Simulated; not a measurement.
# Au(111) / 3 layers Cd(0001) / Au(111): resistance against film thickness, part 2 of 2

Wanted: interface resistance and thickness dependence for Au(111) / 3 layers Cd(0001) / Au(111).

unnamed code; plane-wave DFT, PBE, PAW files; ballistic transport by layer matching (Landauer), zero bias.

So far. Step 2 (With 3 layers): The lead's potential steps by 7.3 meV from period to period, small in itself. The program estimates the junction's conductance to 2.7 % from the k-mesh, 0 % from the leads' distance from neutral and 0.5 % from their steps. Step 3 (With 5 layers, film layers 5): The conductance of the junction is 3.1e14 S/m², 27 % under the 4.3e14 S/m² of the last finished run.

## 4. With 6 layers, film layers 6

The stack now holds 6 film layers; the k-mesh follows the cell, and the energies span -0.27 to 0.27 eV.

System of this step: Au(111) / 6 layers Cd(0001) / Au(111). The cell holds 14 atoms: 8 Au and 6 Cd. Cell: a = 2.884 Å, b = 2.884 Å, c = 36.857 Å, α = 92.2°, β = 87.8°, γ = 120.0°. It derives from Au and Cd. Regions: lead, 8 atoms (8 Au); films, 6 atoms (6 Cd). The structure is stacked along c, and the current runs across the ab planes.

File input.yaml:

```yaml
crystal:
  lattice:
    - [2.8837582304, 0.0, 0.0]
    - [-1.4418791152, 2.4974078859, 0.0]
    - [1.4418791152, -0.8324692953, 36.8195965658]
  atoms:
    - { symbol: Au, position: [0.9893418227, 0.0106581773, 0.031974532] }
    - { symbol: Au, position: [0.3013588014, 0.6986411986, 0.0959235959] }
    - { symbol: Au, position: [0.61337578, 0.38662422, 0.1598726599] }
    - { symbol: Au, position: [0.9253927587, 0.0746072413, 0.2238217238] }
    - { symbol: Cd, position: [0.2345010401, 0.7654989599, 0.2964968798] }
    - { symbol: Cd, position: [0.540700624, 0.459299376, 0.3778981279] }
    - { symbol: Cd, position: [0.1802335413, 0.8197664587, 0.459299376] }
    - { symbol: Cd, position: [0.4864331253, 0.5135668747, 0.540700624] }
    - { symbol: Cd, position: [0.1259660426, 0.8740339574, 0.6221018721] }
    - { symbol: Cd, position: [0.4321656266, 0.5678343734, 0.7035031202] }
    - { symbol: Au, position: [0.7412739079, 0.2587260921, 0.7761782762] }
    - { symbol: Au, position: [0.0532908866, 0.9467091134, 0.8401273401] }
    - { symbol: Au, position: [0.3653078653, 0.6346921347, 0.9040764041] }
    - { symbol: Au, position: [0.677324844, 0.322675156, 0.968025468] }
kpoints:
  mp_grid: { grid: [15, 15, 1] }
hamiltonian:
  xc: pbe
scf:
  occupations: { method: fermi_dirac, width: 0.1 }
output:
  transmission:
    leads: [[0, 1]]
    kmesh: [30, 30]
    e_range: [-0.27, 0.27]
    de: 0.036
  write_potential: true
  write_density: true
  volumetric_format: npy
```

The run is started by

```sh
$ dft run input.yaml --threads 4 --pin off --max-ram 8192MiB --backend cpu --events-out ev --progress --plain --runs-dir out
```

Numbers of over 12 decimals in the logs are rounded to 6 here.

The log of the run:

```text
[...]
--- Transmission ---
  basis      : 61 plane waves across, 53 finite elements along
  points     : 241, standing for a mesh of 30 x 30
[...]
filled         : 23.1 meV over the level at which it is neutral
    channels       : 7.966667e-1 a spin
[...]
slowest decay  : 0.0838 /Å at (0.0667, 0.0000)
  junction   : crystal 0 to crystal 0, 0.70 to 35.16 Å
    transmission   : 2.939797e-1 a spin
[...]
resistance     : 1.9662e-3 Ω µm² beyond half of each lead's own
[key lines of the parts left out:]
SCF converged after 12 iterations
Free energy (F): -154721.044471 eV
Fermi energy:    17.768562 eV
```

Wall time 2.8 min (4 threads of Arm Neoverse V2, shared host); peak memory 2.2 GiB.

Numbers from this step:

```
free energy                                                                : -154721.0445 eV
energy at zero smearing                                                    : -154720.9839 eV
Fermi energy                                                               : 17.77 eV
step of the lead's potential                                               : 3.7 meV
estimated errors of the lead's conductance                                 : 0, 4.1, 0.3 % (band edges, k-mesh, distance from neutral)
lead conductance per cell                                                  : 0.7939 G₀
conductance of the junction                                                : 3.19e14 S/m²
junction conductance per cell                                              : 0.2963 G₀
estimated errors of the junction's conductance                             : 0.1, 0, 8.1, 0.8, 0.9 % (energy step, band edges, k-mesh, leads' steps, distance from neutral)
area resistance that the stack adds (contact term taken off, spin by spin) : 1.966 fΩ m²
```

Per spin. Table of transmission, zone mean by energy, zero at the Fermi level:

| energy (eV) | transmission, zone mean |
| --- | --- |
| -0.270 | 0.296 |
| -0.234 | 0.308 |
| -0.198 | 0.314 |
| -0.162 | 0.315 |
| -0.126 | 0.312 |
| -0.090 | 0.308 |
| -0.054 | 0.303 |
| -0.018 | 0.298 |
| 0.018 | 0.294 |
| 0.054 | 0.291 |
| 0.090 | 0.287 |
| 0.126 | 0.286 |
| 0.162 | 0.287 |
| 0.198 | 0.289 |
| 0.234 | 0.301 |
| 0.270 | 0.305 |

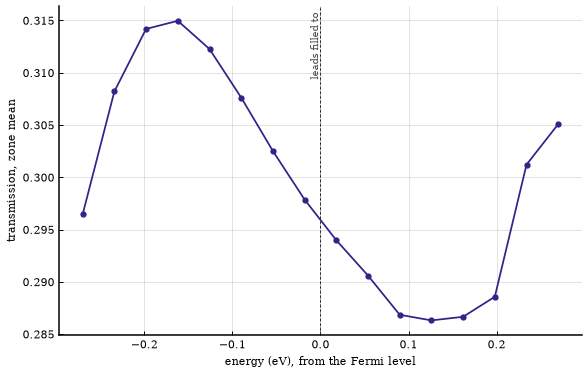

Transmission, zone mean against energy.

The conductance of the junction is 3.2e14 S/m², 2.7 % over the 3.1e14 S/m² of the last finished run, within the error estimates, leads' steps apart, of 4.5 and 8.1 %.

## 5. With 8 layers, film layers 8

The stack now holds 8 film layers; the k-mesh follows the cell, and the energies span -0.27 to 0.27 eV.

System of this step: Au(111) / 8 layers Cd(0001) / Au(111). The cell holds 16 atoms: 8 Au and 8 Cd. Its edges and angles: a = 2.884 Å, b = 2.884 Å, c = 42.846 Å, α = 91.9°, β = 88.1°, γ = 120.0°. It derives from Au and Cd. Regions: lead, 8 atoms (8 Au); films, 8 atoms (8 Cd). The structure is stacked along c, and the current runs across the ab planes.

File input.yaml:

```yaml
crystal:
  lattice:
    - [2.8837582304, 0.0, 0.0]
    - [-1.4418791152, 2.4974078859, 0.0]
    - [1.4418791152, -0.8324692953, 42.8139187935]
  atoms:
    - { symbol: Au, position: [0.9908340605, 0.0091659395, 0.0274978185] }
    - { symbol: Au, position: [0.3058355148, 0.6941644852, 0.0824934555] }
    - { symbol: Au, position: [0.6208369692, 0.3791630308, 0.1374890924] }
    - { symbol: Au, position: [0.9358384235, 0.0641615765, 0.1924847294] }
    - { symbol: Cd, position: [0.2483384235, 0.7516615765, 0.2549847294] }
    - { symbol: Cd, position: [0.5583369692, 0.4416630308, 0.3249890924] }
    - { symbol: Cd, position: [0.2016688482, 0.7983311518, 0.3949934555] }
    - { symbol: Cd, position: [0.5116673938, 0.4883326062, 0.4649978185] }
    - { symbol: Cd, position: [0.1549992728, 0.8450007272, 0.5350021815] }
    - { symbol: Cd, position: [0.4649978185, 0.5350021815, 0.6050065445] }
    - { symbol: Cd, position: [0.1083296975, 0.8916703025, 0.6750109076] }
    - { symbol: Cd, position: [0.4183282431, 0.5816717569, 0.7450152706] }
    - { symbol: Au, position: [0.7308282431, 0.2691717569, 0.8075152706] }
    - { symbol: Au, position: [0.0458296975, 0.9541703025, 0.8625109076] }
    - { symbol: Au, position: [0.3608311518, 0.6391688482, 0.9175065445] }
    - { symbol: Au, position: [0.6758326062, 0.3241673938, 0.9725021815] }
kpoints:
  mp_grid: { grid: [15, 15, 1] }
hamiltonian:
  xc: pbe
scf:
  occupations: { method: fermi_dirac, width: 0.1 }
output:
  transmission:
    leads: [[0, 1]]
    kmesh: [30, 30]
    e_range: [-0.27, 0.27]
    de: 0.036
  write_potential: true
  write_density: true
  volumetric_format: npy
```

The log of the run:

```text
[...]
Crystal: 16 atoms, lattice volume = 308.342 Å³
Basis set: ecut = 420 eV, 6017 PW (Γ)
Bands: 188, of which v1, the nominal top of the filled ones, is band 156 counted from 1 (155 counted from 0)
Symmetry: 4 space group operations
k-points: 64 of 225
[...]
--- Transmission ---
  basis      : 61 plane waves across, 59 finite elements along
  points     : 241, standing for a mesh of 30 x 30
[...]
filled         : 28.7 meV over the level at which it is neutral
    channels       : 7.966667e-1 a spin
[...]
slowest decay  : 0.0845 /Å at (0.0667, 0.0000)
  junction   : crystal 0 to crystal 0, 0.70 to 41.16 Å
    transmission   : 2.936743e-1 a spin
[...]
resistance     : 2.0584e-3 Ω µm² beyond half of each lead's own
[key lines of the parts left out:]
SCF converged after 12 iterations
Free energy (F): -171229.886855 eV
Fermi energy:    17.335111 eV
```

Run time: 3.5 min. Hardware: 4 threads; peak memory 2.8 GiB; 13 min of CPU time.

Numbers from this step:

```
free energy                                                                : -171229.8869 eV
energy at zero smearing                                                    : -171229.8214 eV
Fermi energy                                                               : 17.34 eV
step of the lead's potential                                               : 5.2 meV
lead conductance per cell                                                  : 0.7942 G₀
conductance of the junction                                                : 3.10e14 S/m²
junction conductance per cell                                              : 0.2879 G₀
estimated errors of the junction's conductance                             : 0.2, 0, 15, 1.5, 1.4 % (energy step, band edges, k-mesh, leads' steps, distance from neutral)
area resistance that the stack adds (contact term taken off, spin by spin) : 2.058 fΩ m²
```

Per spin. Table of transmission, zone mean by energy, zero at the Fermi level:

| energy (eV) | transmission, zone mean |
| --- | --- |
| -0.270 | 0.262 |
| -0.234 | 0.265 |
| -0.198 | 0.268 |
| -0.162 | 0.264 |
| -0.126 | 0.266 |
| -0.090 | 0.271 |
| -0.054 | 0.279 |
| -0.018 | 0.288 |
| 0.018 | 0.294 |
| 0.054 | 0.293 |
| 0.090 | 0.285 |
| 0.126 | 0.277 |
| 0.162 | 0.271 |
| 0.198 | 0.269 |
| 0.234 | 0.269 |
| 0.270 | 0.272 |

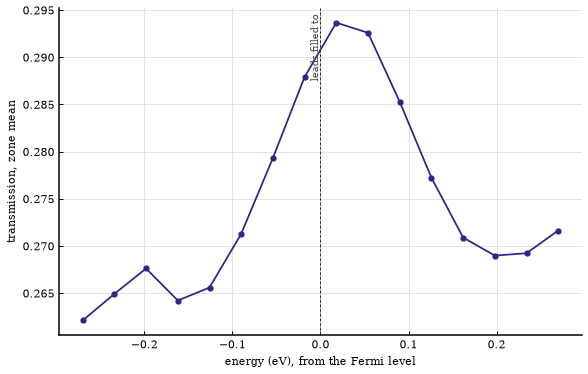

Transmission, zone mean against energy.

The conductance of the junction is 3.1e14 S/m², 2.8 % under the 3.2e14 S/m² of the last finished run, within the error estimates, leads' steps apart, of 8.1 and 15 %.

## 6. With 10 layers, film layers 10

The stack now holds 10 film layers; the k-mesh follows the cell, and the energies span -0.27 to 0.27 eV.

System of this step: Au(111) / 10 layers Cd(0001) / Au(111). The cell holds 18 atoms: 8 Au and 10 Cd. Its edges and angles: a = 2.884 Å, b = 2.884 Å, c = 48.837 Å, α = 91.7°, β = 88.3°, γ = 120.0°. It derives from Au and Cd. Regions: lead, 8 atoms (8 Au); films, 10 atoms (10 Cd). The structure is stacked along c, and the current runs across the ab planes.

File input.yaml:

```yaml
crystal:
  lattice:
    - [2.8837582304, 0.0, 0.0]
    - [-1.4418791152, 2.4974078859, 0.0]
    - [1.4418791152, -0.8324692953, 48.8082410212]
  atoms:
    - { symbol: Au, position: [0.9919597637, 0.0080402363, 0.0241207088] }
    - { symbol: Au, position: [0.3092126246, 0.6907873754, 0.0723621263] }
    - { symbol: Au, position: [0.6264654854, 0.3735345146, 0.1206035439] }
    - { symbol: Au, position: [0.9437183462, 0.0562816538, 0.1688449614] }
    - { symbol: Cd, position: [0.2587769656, 0.7412230344, 0.2236691032] }
    - { symbol: Cd, position: [0.5716413436, 0.4283586564, 0.2850759692] }
    - { symbol: Cd, position: [0.217839055, 0.782160945, 0.3464828351] }
    - { symbol: Cd, position: [0.530703433, 0.469296567, 0.4078897011] }
    - { symbol: Cd, position: [0.1769011443, 0.8230988557, 0.469296567] }
    - { symbol: Cd, position: [0.4897655223, 0.5102344777, 0.530703433] }
    - { symbol: Cd, position: [0.1359632337, 0.8640367663, 0.5921102989] }
    - { symbol: Cd, position: [0.4488276117, 0.5511723883, 0.6535171649] }
    - { symbol: Cd, position: [0.0950253231, 0.9049746769, 0.7149240308] }
    - { symbol: Cd, position: [0.4078897011, 0.5921102989, 0.7763308968] }
    - { symbol: Au, position: [0.7229483205, 0.2770516795, 0.8311550386] }
    - { symbol: Au, position: [0.0402011813, 0.9597988187, 0.8793964561] }
    - { symbol: Au, position: [0.3574540421, 0.6425459579, 0.9276378737] }
    - { symbol: Au, position: [0.6747069029, 0.3252930971, 0.9758792912] }
kpoints:
  mp_grid: { grid: [15, 15, 1] }
hamiltonian:
  xc: pbe
scf:
  occupations: { method: fermi_dirac, width: 0.1 }
output:
  transmission:
    leads: [[0, 1]]
    kmesh: [30, 30]
    e_range: [-0.27, 0.27]
    de: 0.036
  write_potential: true
  write_density: true
  volumetric_format: npy
```

The log of the run:

```text
[...]
Crystal: 18 atoms, lattice volume = 351.513 Å³
Basis set: ecut = 420 eV, 6859 PW (Γ)
Bands: 212, of which v1, the nominal top of the filled ones, is band 176 counted from 1 (175 counted from 0)
Symmetry: 4 space group operations
k-points: 64 of 225
[...]
--- Transmission ---
  basis      : 61 plane waves across, 68 finite elements along
  points     : 241, standing for a mesh of 30 x 30
[...]
filled         : 24.2 meV over the level at which it is neutral
    channels       : 7.966667e-1 a spin
[...]
slowest decay  : 0.0839 /Å at (-0.0667, 0.0667)
  junction   : crystal 0 to crystal 0, 0.70 to 47.15 Å
    transmission   : 2.771316e-1 a spin
[...]
resistance     : 2.2223e-3 Ω µm² beyond half of each lead's own
[key lines of the parts left out:]
SCF converged after 12 iterations
Free energy (F): -187738.721922 eV
Fermi energy:    16.989975 eV
```

It took 4.2 min on 4 threads; peak memory 3.5 GiB.

Numbers from this step:

```yaml
free_energy: -187738.7219 eV
energy_at_zero_smearing: -187738.6450 eV
fermi_energy: 16.99 eV
step_of_the_lead_s_potential: 4.7 meV
lead_conductance_per_cell: 0.7940 G₀
conductance_of_the_junction: 2.95e14 S/m²
junction_conductance_per_cell: 0.2739 G₀
estimated_errors_of_the_junction_s_conductance: 0.1, 0, 10.3, 1.5, 1.6 % (energy step, band edges, k-mesh, leads' steps, distance from neutral)
area_resistance_that_the_stack_adds_contact_term_taken_off_spin_by_spin: 2.222 fΩ m²
```

Per spin. The transmission, zone mean by energy, zero at the Fermi level:

| energy (eV) | transmission, zone mean |
| --- | --- |
| -0.270 | 0.293 |
| -0.234 | 0.279 |
| -0.198 | 0.270 |
| -0.162 | 0.271 |
| -0.126 | 0.263 |
| -0.090 | 0.260 |
| -0.054 | 0.263 |
| -0.018 | 0.269 |
| 0.018 | 0.277 |
| 0.054 | 0.287 |
| 0.090 | 0.290 |
| 0.126 | 0.304 |
| 0.162 | 0.312 |
| 0.198 | 0.310 |
| 0.234 | 0.307 |
| 0.270 | 0.310 |

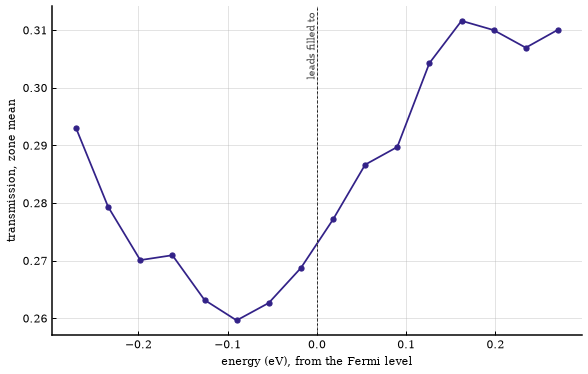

Transmission, zone mean, plotted against energy.

The conductance of the junction is 2.9e14 S/m², 4.8 % under the 3.1e14 S/m² of the last finished run, within the error estimates, leads' steps apart, of 15 and 10 %.

## 7. Cost and result by level

Times are for 4 threads of Arm Neoverse V2, shared host. Results by setting:

| no. | film layers | area resistance that the stack adds (contact term taken off, spin by spin) (fΩ m²) | conductance of the junction (S/m²) | time | memory (GiB) |
| --- | --- | --- | --- | --- | --- |
| 1 | 3 | 1.167 | 4.27e14 | 2 min | 1.1 |
| 2 | 5 | 2.049 | 3.10e14 | 80 s | 1.4 |
| 3 | 6 | 1.966 | 3.19e14 | 2.8 min | 2.2 |
| 4 | 8 | 2.058 | 3.10e14 | 3.5 min | 2.8 |
| 5 | 10 | 2.222 | 2.95e14 | 4.2 min | 3.5 |

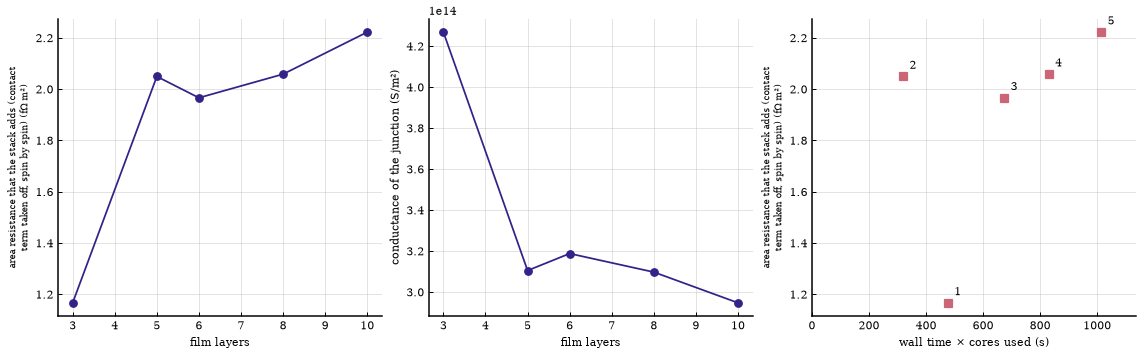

The series as plots; the last panel sets the first result against cost, with the runs numbered as in the table.

## 8. With 5 layers

This step: plane-wave DFT, PBE, PAW files; ballistic transport by layer matching (Landauer), zero bias; changed: output.transmission.de = 0.5, output.transmission.e_range = [-2, 2], scf.max_iter = 60.

System of this step: Au(111) / 5 layers Cd(0001) / Au(111). The cell holds 13 atoms: 8 Au and 5 Cd. Its edges and angles: a = 2.884 Å, b = 2.884 Å, c = 33.822 Å, α = 90.0°, β = 90.0°, γ = 120.0°. It derives from Au and Cd. Regions: lead, 8 atoms (8 Au); films, 5 atoms (5 Cd). The structure is stacked along c, and the current runs across the ab planes.

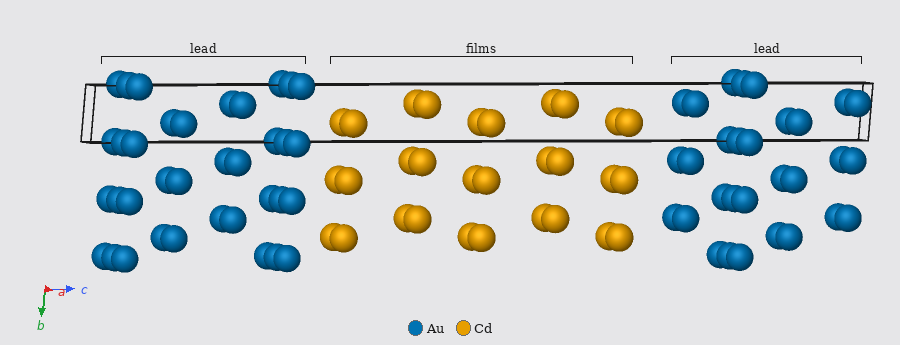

The cell of this step (gold blue, cadmium orange). 2×3×1 cells are drawn. Some periodic images of atoms are drawn too.

File input.yaml:

```yaml
crystal:
  lattice:
    - [2.8837582304, 0.0, 0.0]
    - [-1.4418791152, 2.4974078859, 0.0]
    - [0.0, 0.0, 33.8224354519]
  atoms:
    - { symbol: Au, position: [0.0, 0.0, 0.0348079419] }
    - { symbol: Au, position: [0.3333333333, 0.6666666667, 0.1044238257] }
    - { symbol: Au, position: [0.6666666667, 0.3333333333, 0.1740397094] }
    - { symbol: Au, position: [0.0, 0.0, 0.2436555932] }
    - { symbol: Cd, position: [0.3333333333, 0.6666666667, 0.3227708281] }
    - { symbol: Cd, position: [0.6666666667, 0.3333333333, 0.411385414] }
    - { symbol: Cd, position: [0.3333333333, 0.6666666667, 0.5] }
    - { symbol: Cd, position: [0.6666666667, 0.3333333333, 0.588614586] }
    - { symbol: Cd, position: [0.3333333333, 0.6666666667, 0.6772291719] }
    - { symbol: Au, position: [0.6666666667, 0.3333333333, 0.7563444068] }
    - { symbol: Au, position: [0.0, 0.0, 0.8259602906] }
    - { symbol: Au, position: [0.3333333333, 0.6666666667, 0.8955761743] }
    - { symbol: Au, position: [0.6666666667, 0.3333333333, 0.9651920581] }
kpoints:
  mp_grid: { grid: [15, 15, 1] }
hamiltonian:
  xc: pbe
scf:
  occupations: { method: fermi_dirac, width: 0.1 }
  max_iter: 60
output:
  transmission: { leads: [[0, 1]], kmesh: [30, 30], e_range: [-2, 2], de: 0.5 }
  write_potential: true
  write_density: true
  volumetric_format: npy
```

The log of the run:

```text
[...]
Crystal: 13 atoms, lattice volume = 243.586 Å³
Basis set: ecut = 420 eV, 4757 PW (Γ)
Bands: 152, of which v1, the nominal top of the filled ones, is band 126 counted from 1 (125 counted from 0)
Symmetry: 6 space group operations
[...]
k-points: 27 of 225 (time reversal used)
[...]
SCF iter   1: F=—  HF=-146466.859079 eV  |F-HF|=—  |Δ(HF+E_count)|=         —  Δρ=6.41e-3  dr2=1.57e1  ethr=1.77e-3  ⟨swp⟩=5.2  Hψ=12975  notcnv=0  defer=305
[...]
SCF iter  11: F=-146466.623008 eV  HF=-146466.623008 eV  |F-HF|=6.06e-8  |Δ(HF+E_count)|=   2.33e-8  Δρ=1.61e-6  dr2=6.55e-8  ethr=3.97e-11  ⟨swp⟩=9.3  Hψ=14820  notcnv=0
SCF 1 converged in 11 iterations: F = -146466.623008 eV  dr2 = 6.55e-8
[...]
transmission: 458 of 4550 steps passed
transmission: 912 of 4550 steps passed
[...]
transmission: 4550 of 4550 steps passed
SCF converged after 11 iterations
Free energy (F): -146466.623008 eV
[...]
Internal energy: -146466.512671 eV  (E = F + TS)
E sigma→0 (E₀):  -146466.567839 eV
Entropy (-TS):   -0.110337 eV (-8.487 meV/atom)
Fermi energy:    18.047214 eV
[...]
--- Band table (eV; the first three rows and the last of 27) ---
  k-point 0: bands = [... 122 lower, 15.4601, 15.4814, 15.4814, 15.6822, 15.7705, 15.7705, 15.9612, 15.9612, ... 22 higher]
  k-point 1: bands = [... 122 lower, 15.1820, 15.3348, 15.4898, 15.6210, 15.7790, 15.9707, 16.2576, 16.3865, ... 22 higher]
  k-point 2: bands = [... 122 lower, 15.2864, 15.5084, 15.5503, 15.8001, 15.9957, 16.0291, 16.8835, 17.1036, ... 22 higher]
  k-point 26: bands = [... 122 lower, 19.5344, 19.7246, 20.0339, 20.2194, 20.5886, 20.6018, 20.6110, 20.6302, ... 22 higher]
--- Transmission ---
  basis      : 61 plane waves across, 50 finite elements along
  points     : 91, standing for a mesh of 30 x 30
[...]
channels       : 7.966667e-1 a spin
    conductance    : none, the energies end too early or step too widely for 300 K: set another output.transmission.e_range or a lower de, or, where they end at an eighth of basis.ecutwfc, a higher one
    slowest decay  : 0.0809 /Å at (0.0667, 0.0000)
  junction   : crystal 0 to crystal 0, 0.70 to 32.17 Å
    transmission   : 2.882999e-1 a spin
[...]
```

Elapsed: 86 s, on 4 threads; peak memory 1.4 GiB; 5.2 min of CPU time.

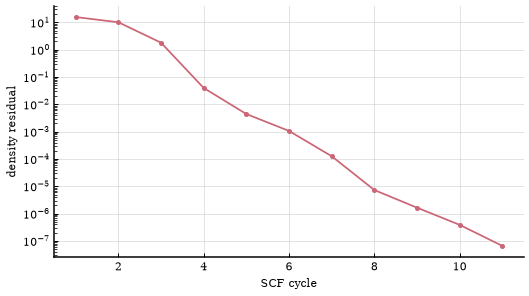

Residual by cycle in this run.

The run finished. A setting was moved off its sound value on purpose, so it serves as a test and not as the result.

The fault put into the input: an energy step too wide for a conductance (output.transmission.de = 0.5 and output.transmission.e_range = [-2, 2]).

## 9. What came out

```
area resistance, 3 layers  : 1.17 fΩ m²
area resistance, 5 layers  : 2.05 fΩ m²
area resistance, 6 layers  : 1.97 fΩ m²
area resistance, 8 layers  : 2.06 fΩ m²
area resistance, 10 layers : 2.22 fΩ m²
```

In words: The stack adds 1.2 fΩ m² with 3 layers and 2.2 fΩ m² with 10. From 5 layers on no step exceeds the two runs' error estimates together, as expected where only the two interfaces scatter; half the mean, 1.0 fΩ m², is a rough coherent figure for one interface. With an hcp and an fcc partner, odd and even counts of layers end in unlike stacking at the second interface, which mixes with the effect of thickness. Atoms sit on ideal sites and aren't relaxed. Spin-orbit coupling is left out, which matters for Au. The program's error estimates for the conductances, leads' steps apart, run from 2.7 to 15 %. Cd(0001) is compressed by 3.2 % in plane to fit Au(111), at its own atomic volume.

[Logs are printed without paths, hosts, clocks, repeated set-up lines and the standing remarks that a program may print on its own settings, such as how far it seeks lower states.]

[Hosts, paths, dates, database ids (printed as entryN), source tags and the programs' standing remarks are cut or masked in the printed files.]
